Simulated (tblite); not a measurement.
**CH3AlF2Si (SMILES F[Si]1(F)[CH2][AlH]1) at IPEA1-xTB**

What is the vertical ionisation energy of CH3AlF2Si at IPEA1-xTB? 

The results are computed with tblite 0.8.0.

34 further runs of the same task are left out: 34 set aside as unsound or not needed.

### 1 The structure to begin with

CH3AlF2Si has 8 atoms, charge 0, and is taken as a singlet. As SMILES, `F[Si]1(F)[CH2][AlH]1`. The coordinates come from a PBE0-D4/def2-TZVP relaxation.

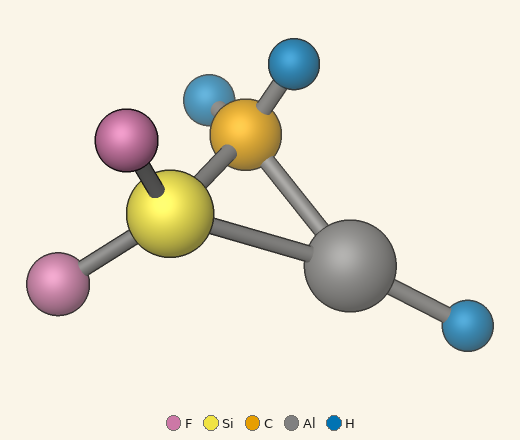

Viewed from a chosen angle; fluorine pink, silicon yellow, carbon amber, aluminium grey, hydrogen blue.

### 2 Energy and gradient at IPEA1-xTB

Input file run.py:

```python
import json
import numpy as np
from tblite.interface import Calculator
from tblite.interface import symbols_to_numbers

geometry = """
F      0.512500    -1.279800     1.912900
Si     0.620800    -0.879800     0.370200
F      2.073100    -1.353900    -0.084200
C      0.133000     0.880900     0.041800
Al    -1.330300    -0.222700    -0.713100
H      0.193300     1.739000     0.710900
H      0.645500     1.128500    -0.911200
H     -2.755800    -0.069300    -1.383200
"""
lines = [l.split() for l in geometry.strip().splitlines()]
symbols = [l[0] for l in lines]
numbers = np.array(symbols_to_numbers(symbols))
positions = np.array([l[1:4] for l in lines], float) / 0.529177210903

tb = Calculator("IPEA1-xTB", numbers, positions, charge=0, uhf=0)
tb.set("verbosity", 0)
tb.set("accuracy", 0.1)
tb.add("spin-polarization", 1.0)
result = tb.singlepoint()

print(f"Energy: {result.get('energy') * 27.211386:.8f} eV")
eps = np.atleast_2d(result.get("orbital-energies")) * 27.211386
occ = np.atleast_2d(result.get("orbital-occupations"))
filled = occ.sum(axis=0) if eps.shape[0] == 1 else occ[0]
homo = np.nonzero(filled > 0.5)[0].max()
print(f"HOMO {eps[0, homo]:.4f} eV")
if homo + 1 < eps.shape[1]:
    print(f"LUMO {eps[0, homo + 1]:.4f} eV, gap {eps[0, homo + 1] - eps[0, homo]:.4f} eV")
mu = result.get("dipole") * 2.541746
print(f"Dipole moment: {np.linalg.norm(mu):.4f} D, components " + " ".join(f"{c:.4f}" for c in mu))
q = result.get("charges")
g = result.get("gradient")
print("atom     charge      dE/dx        dE/dy        dE/dz   (Eh/bohr)")
for i, s in enumerate(symbols):
    print(f"{s:<2}{i + 1:<3} {q[i]:9.4f} {g[i, 0]:12.7f} {g[i, 1]:12.7f} {g[i, 2]:12.7f}")
print(f"gradient norm {np.linalg.norm(g):.6f} Eh/bohr")
out = {k: np.asarray(result.get(k)).tolist() for k in ("energy", "gradient", "charges", "dipole", "orbital-energies", "orbital-occupations")}
out.update(symbols=symbols, positions=(positions * 0.529177210903).tolist())
json.dump(out, open("results.json", "w"))
```

On the command line:

```console
python run.py
```

What it wrote:

```text
Energy: -494.18984116 eV
HOMO -9.6829 eV
LUMO -6.1362 eV, gap 3.5467 eV
Dipole moment: 4.1477 D, components -2.4536 2.5015 -2.2194
atom     charge      dE/dx        dE/dy        dE/dz   (Eh/bohr)
F 1     -0.1991   -0.0030384   -0.0021450    0.0000599
Si2      0.3209    0.0065737    0.0393390    0.0030171
F 3     -0.2006   -0.0032022   -0.0001186   -0.0037210
C 4     -0.1460   -0.0071317   -0.0333922   -0.0064321
Al5      0.2544    0.0192461    0.0149795    0.0092647
H 6      0.0407   -0.0035774   -0.0110976   -0.0000515
H 7      0.0339    0.0002760   -0.0090597    0.0017157
H 8     -0.1040   -0.0091460    0.0014946   -0.0038528
gradient norm 0.062028 Eh/bohr
```

Wall time 0.38 s (1 thread of Intel Xeon at 2.50GHz (Skylake/Cascade Lake), shared host).

### 3 The doublet cation

Input file script.py:

```python
import json
import numpy as np
from ase import Atoms
from ase.units import Bohr
from tblite.ase import TBLite
from ase.units import Hartree
from ase.units import Debye

molecule = Atoms(["F", "Si", "F", "C", "Al", "H", "H", "H"], positions=Bohr * np.array([
    [0.968485, -2.418471, 3.614857],
    [1.173142, -1.662581, 0.699577],
    [3.917591, -2.558500, -0.159115],
    [0.251334, 1.664660, 0.078991],
    [-2.513903, -0.420842, -1.347564],
    [0.365284, 3.286234, 1.343406],
    [1.219818, 2.132556, -1.721918],
    [-5.207707, -0.130958, -2.613869],
]))
start = molecule.get_positions()

molecule.calc = TBLite(
    method="IPEA1-xTB",
    charge=1,
    multiplicity=2,
    accuracy=0.1,
    spin_polarization=1.0,
)
print(f"Potential energy: {molecule.get_potential_energy() / Hartree:.6f} Eh")
print(f"Dipole: {np.linalg.norm(molecule.get_dipole_moment()) / Debye:.4f} D")
print("Charges:", np.round(molecule.get_charges(), 4))
print("Forces (eV/angstrom):")
for a, F in zip(molecule, molecule.get_forces()):
    print(f"{a.symbol:<2} {F[0]:11.6f} {F[1]:11.6f} {F[2]:11.6f}")
json.dump(dict(energy=molecule.get_potential_energy(), forces=molecule.get_forces().tolist(), dipole=molecule.get_dipole_moment().tolist(), charges=molecule.get_charges().tolist(),
               symbols=molecule.get_chemical_symbols(), start=start.tolist(), final=molecule.positions.tolist()), open("results.json", "w"))
```

On the command line:

```console
python script.py
```

What it wrote:

```text
------------------------------------------------------------
  cycle        total energy    energy error   density error
------------------------------------------------------------
      1     -17.15550248325  -1.7266399E+01   4.5581884E-01
      2     -17.08527208848   7.0230395E-02   2.9253376E-01
      3     -17.40396644795  -3.1869436E-01   2.3863031E-01
      4     -17.71745333901  -3.1348689E-01   2.8665793E-02
      5     -17.72039941589  -2.9460769E-03   1.4874436E-02
      6     -17.72122366619  -8.2425030E-04   7.6812041E-03
      7     -17.72146455714  -2.4089095E-04   2.1528146E-03
      8     -17.72146935962  -4.8024761E-06   9.0615327E-04
      9     -17.72147081861  -1.4589897E-06   2.5683071E-04
     10     -17.72147092106  -1.0244940E-07   1.1593159E-04
     11     -17.72147097423  -5.3177168E-08   3.8226430E-05
     12     -17.72147097832  -4.0826968E-09   8.9751087E-06
     13     -17.72147097821   1.0926726E-10   5.9811790E-06
     14     -17.72147097847  -2.5956837E-10   1.2096566E-06
------------------------------------------------------------

 total:                                   0.033 sec
Potential energy: -17.721471 Eh
Dipole: 5.2550 D
Charges: [-0.1124  0.5485 -0.1082 -0.0806  0.5008  0.1334  0.1055  0.0129]
Forces (eV/angstrom):
F    -0.098559    0.018791   -0.889767
Si    2.112275   -1.294972    1.725243
F    -0.933057    0.017320    0.086540
C     0.922259    0.989700   -0.565281
Al   -2.189206    0.540071   -0.858204
H    -0.435452   -0.074435    0.216202
H    -0.207469    0.176486   -0.033040
H     0.829208   -0.372962    0.318307
```

It took 0.41 s on 1 thread of Intel Xeon at 2.50GHz (Skylake/Cascade Lake), shared host.

### 4 Results

Level: IPEA1-xTB.

| quantity | value |
| --- | --- |
| singlet CH3AlF2Si: total energy | -18.16114 Eh |
| singlet CH3AlF2Si: dipole moment | 4.15 D |
| singlet CH3AlF2Si: HOMO energy | -9.68 eV |
| singlet CH3AlF2Si: LUMO energy | -6.14 eV |
| singlet CH3AlF2Si: HOMO–LUMO gap | 3.55 eV |
| singlet CH3AlF2Si: largest force on an atom | 2.057 eV/Å |
| doublet cation: total energy | -17.72147 Eh |
| doublet cation: largest force on an atom | 3.019 eV/Å |
| vertical ionisation energy (to the doublet cation) | 11.964 eV |

In words: Removing an electron at fixed nuclei costs 11.96 eV (276 kcal/mol). The largest force (singlet CH3AlF2Si) is 2.06 eV/Å: the shape isn't a stationary point for this species at this level. No empirical shift is applied, and without it xTB methods put this difference several eV too high. Mulliken charges (doublet cation) run from -0.11 on F1 to +0.55 on Si2.
